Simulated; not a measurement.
Single-point calculation of Al

Al (P6₃/mmc, 12 atoms in the cell), computed with DFT, PBE, plane waves, PAW, no spin polarisation.

The structure was built on a prototype by a generator; it need not be a known phase. Some settings of this run were made unusual or wrong on purpose. Figures and captions count atoms from 1; the log counts them from 0 in places.

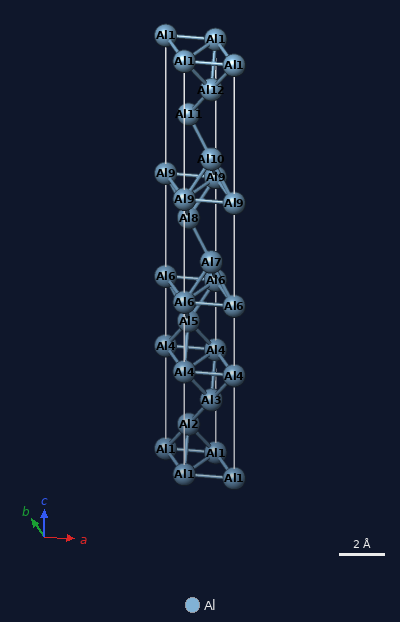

The structure (ball-and-stick view of the cell of the calculation, seen at an oblique angle; atoms are numbered from 1 in the order of the input). Near neighbours in the crystal (not all of them lie inside the picture): Al has 12 Al at 2.28 to 2.30 Å.

What the run reported:

- outcome: converged
- space group (tolerance 0.01 Å): P6₃/mmc (194)
- electrons treated: 36
- free energy: −6413.5937 eV
- Fermi energy: 16.791 eV
- gap on the k-point mesh: none (metallic)
- pressure: 212.19 GPa
- largest force (length of the vector): 0.495 eV/Å
- hardware: 1 thread of Intel Xeon @ 2.50GHz (Skylake/Cascade Lake), 189 GiB of memory available, shared host
- wall time: 47 s
- peak memory: 0.46 GiB

What went wrong:

A setting was made wrong on purpose: a lattice far too small (`crystal.lattice`). The atoms are squeezed together and the pressure is enormous. The run converged all the same; its numbers are those of the faulty input and shouldn't be used.

Input file:
```yaml
crystal:
  lattice:
    - [2.28252144, 0.0, 0.0]
    - [-1.14126072, 1.97672155, 0.0]
    - [0.0, 0.0, 22.48139287]
  atoms:
    - { symbol: Al, position: [0.0, 0.0, 0.0002637367] }
    - { symbol: Al, position: [0.3333333333, 0.6666666667, 0.0833333333] }
    - { symbol: Al, position: [0.6666666667, 0.3333333333, 0.16640293] }
    - { symbol: Al, position: [0.0, 0.0, 0.2493310649] }
    - { symbol: Al, position: [0.3333333333, 0.6666666667, 0.3333333333] }
    - { symbol: Al, position: [0.0, 0.0, 0.4173356018] }
    - { symbol: Al, position: [0.6666666667, 0.3333333333, 0.5002637367] }
    - { symbol: Al, position: [0.3333333333, 0.6666666667, 0.5833333333] }
    - { symbol: Al, position: [0.0, 0.0, 0.66640293] }
    - { symbol: Al, position: [0.6666666667, 0.3333333333, 0.7493310649] }
    - { symbol: Al, position: [0.3333333333, 0.6666666667, 0.8333333333] }
    - { symbol: Al, position: [0.6666666667, 0.3333333333, 0.9173356018] }
basis:
  ecutwfc: 420
kpoints:
  mp_grid: { grid: [18, 18, 2] }
hamiltonian:
  xc: pbe
scf:
  occupations: { method: gaussian, width: 0.1 }
  max_iter: 50
output:
  forces: true
  eigenvalues: true
  stress: true
```

Run as:
```bash
dft run input.yaml --threads 1 --pin off --max-ram 2560MiB --backend cpu --events-out ev --progress --plain --runs-dir out
```

What the program printed:
```
Engine: dft, x86_64-unknown-linux-gnu
Pseudopotentials: kind: paw
Pseudopotential: Al, paw, valence charge 3, recommended cutoff 420 eV (normal), Al.paw
Functional definition: PBE
  parameter kappa = 0.804
  parameter beta = 0.06672455060314922
  exchange = pbe_x(kappa = kappa, mu = beta*pi^2/3)
  correlation = pbe_c(beta = beta)
Crystal: 12 atoms, lattice volume = 101.434 Å³
Basis set: ecut = 420 eV, 1959 PW (Γ), exchange–correlation on 32×32×320 points (8 copies of the dense FFT grid, shifted against one another)
Bands: 30, of which v1, the nominal top of the filled ones, is band 18 counted from 1 (17 counted from 0)
Symmetry: 24 space group operations
Space group: P63/mmc (ITA 194), of the structure as read, at distance tolerance 4.7e-5 Å
k-points: 74 of 648
Non-local potential: Al, projectors of the file, l = 0: 2, l = 1: 2, l = 2: 1
PAW form: soft (Blöchl's): semilocal exchange-correlation on the pseudo side does not see the compensation charge
PAW one-centre angular grid: Al, 110 points (default); XC on 64 Gauss nodes
Initial density: superposition of atomic densities (neutral atoms: chi_scale 0, normalization atom), corrected by the library's trained network
Initial wavefunctions: pseudopotential atomic-orbital guess
Functional: x = pbe(κ = 0.804, μ = 0.2195149727645171), c = pbe(β = 0.06672455060314922)
SCF iter   1: F=—  HF=-6413.598079 eV  |F-HF|=—  |Δ(HF+E_count)|=         —  Δρ=5.21e-3  dr2=1.89e-2  ethr=1.77e-3  ⟨swp⟩=13.2  Hψ=18427  notcnv=0  defer=57
preconditioner: auto → Kerker (q_TF=auto, 2.296 Å⁻¹)  [metal: Δε(μ)=0.018 eV  Ē_g=10.615 eV  σ=0.100 eV  W_gap=0.10  n_scr=16 (ndim 8)  ℏωp=22.1 eV  f_vac=0.000  D(μ)=4.27/eV (n_scr^D=18)]
SCF iter   2: F=—  HF=-6413.595621 eV  |F-HF|=—  |Δ(HF+E_count)|=   2.46e-3  Δρ=3.15e-3  dr2=6.96e-3  ethr=5.25e-5  ⟨swp⟩=1.7  Hψ=3189  notcnv=0  defer=91
SCF iter   3: F=—  HF=-6413.593765 eV  |F-HF|=—  |Δ(HF+E_count)|=   1.86e-3  Δρ=2.72e-4  dr2=6.40e-5  ethr=1.93e-5  ⟨swp⟩=1.5  Hψ=2380  notcnv=0  defer=90
SCF iter   4: F=—  HF=-6413.593744 eV  |F-HF|=—  |Δ(HF+E_count)|=   2.13e-5  Δρ=3.69e-5  dr2=3.19e-6  ethr=1.78e-7  ⟨swp⟩=2.6  Hψ=3240  notcnv=0  defer=91
SCF iter   5: F=—  HF=-6413.593743 eV  |F-HF|=—  |Δ(HF+E_count)|=   5.40e-7  Δρ=1.09e-5  dr2=1.12e-7  ethr=8.86e-9  ⟨swp⟩=1.3  Hψ=1920  notcnv=0  defer=91
SCF iter   6: F=-6413.593743 eV  HF=-6413.593743 eV  |F-HF|=3.59e-9  |Δ(HF+E_count)|=   2.59e-8  Δρ=1.75e-6  dr2=4.70e-9  ethr=2.78e-10  ⟨swp⟩=18.2  Hψ=15104  notcnv=0
SCF 1 converged in 6 iterations: F = -6413.593743 eV  dr2 = 4.70e-9
  greatest PAW one-centre occupation: 0.573 electrons in one spin orbital (limit 2), on the Al atom at site 2 (counted from 0), in its partial waves of l = 0
SCF converged after 6 iterations
Free energy (F): -6413.593743 eV
Harris-Foulkes:  -6413.593743 eV  (|F-HF|=3.59e-9)
Internal energy: -6413.572303 eV  (E = F + TS)
E sigma→0 (E₀):  -6413.583023 eV
Entropy (-TS):   -0.021440 eV (-1.787 meV/atom)
Fermi energy:    16.790680 eV
--- Per-component energies (eV) ---
  E_band       = 375.815019
  E_kinetic    = 442.641091
  E_local      = 242.182755  (includes V_loc(G=0)·N_el)
  E_nonlocal   = 171.455548
  E_hartree    = 6.006950
  E_xc         = -539.198936
  E_vxc        = -426.627777  (∫ρ·V_xc dr)
  E_paw        = -5634.253097  (= ΣΔE_a)
  E_vpaw       = -65.850517  (= ΣTr[D̂ρ^β])
  E_aug_tail   = -0.000045  (compensation charges beyond the density's cutoff)
  E_ewald      = -1102.406569
  E_smearing   = -0.021440  (= −TS)
  E_closure    = -0.000000  (closes the sum)
  Σ components = -6413.593743   (vs F -6413.593743, Δ=0.00e0)
--- Forces (eV/Å), atoms counted from 1 ---
  atom   1  Al    -0.00000000    -0.00000000     0.05645133
  atom   2  Al     0.00000000    -0.00000000     0.00000000
  atom   3  Al     0.00000000     0.00000000    -0.05645133
  atom   4  Al    -0.00000000     0.00000000     0.49450102
  atom   5  Al    -0.00000000     0.00000000     0.00000000
  atom   6  Al    -0.00000000     0.00000000    -0.49450102
  atom   7  Al    -0.00000000     0.00000000     0.05645133
  atom   8  Al     0.00000000     0.00000000     0.00000000
  atom   9  Al    -0.00000000    -0.00000000    -0.05645133
  atom  10  Al     0.00000000    -0.00000000     0.49450102
  atom  11  Al     0.00000000     0.00000000     0.00000000
  atom  12  Al     0.00000000    -0.00000000    -0.49450102
  max |Σ_I F_I| component: 2.02e-18 eV/Å
--- Stress (GPa, compression-positive) ---
      213.558644       0.000000      -0.000000
        0.000000     213.558644       0.000000
       -0.000000       0.000000     209.449107
  P = ⅓ Tr σ = 212.1888 GPa (2121.888 kbar)
--- Band table (eV; the first three rows and the last of 74) ---
  k-point 0: bands = ["0.5506", "0.8280", "0.8550", "1.7006", "1.7115", "3.1174", "3.1267", "5.0451", "5.0623", "7.4326", "7.4331", "9.5282", "11.4495", "13.9621", "13.9962", "17.6599", "17.6702", "21.7707", "21.7849", "26.1802", "26.2521", "30.6122", "30.8276", "32.0093", "32.0093", "32.1148", "32.1148", "32.1659", "32.1659", "32.4816"]
  k-point 1: bands = ["0.6233", "0.6233", "1.2033", "1.2033", "2.3470", "2.3470", "4.0263", "4.0263", "6.1949", "6.1949", "8.7059", "8.7059", "12.3803", "12.3803", "15.7609", "15.7609", "19.6740", "19.6740", "23.9645", "23.9646", "28.4947", "28.4947", "32.0414", "32.0414", "32.0414", "32.0414", "32.2958", "32.2958", "32.2958", "32.2958"]
  k-point 2: bands = ["0.6668", "0.9437", "0.9706", "1.8148", "1.8257", "3.2292", "3.2384", "5.1535", "5.1707", "7.5365", "7.5369", "9.6240", "11.5546", "14.0572", "14.0917", "17.7431", "17.7542", "21.8311", "21.8485", "26.1766", "26.2638", "30.1393", "30.3325", "30.4435", "30.6094", "30.6918", "30.9591", "30.9658", "31.4647", "31.5901"]
  k-point 73: bands = ["11.7676", "11.7676", "11.9056", "11.9056", "11.9618", "11.9618", "12.0434", "12.0434", "12.1415", "12.1415", "12.7491", "12.7491", "13.1525", "13.1525", "14.2238", "14.2238", "14.4421", "14.4421", "14.6839", "14.6839", "14.9771", "14.9771", "15.8499", "15.8499", "18.3155", "18.3155", "18.6657", "18.6657", "18.8351", "18.8351"]
```
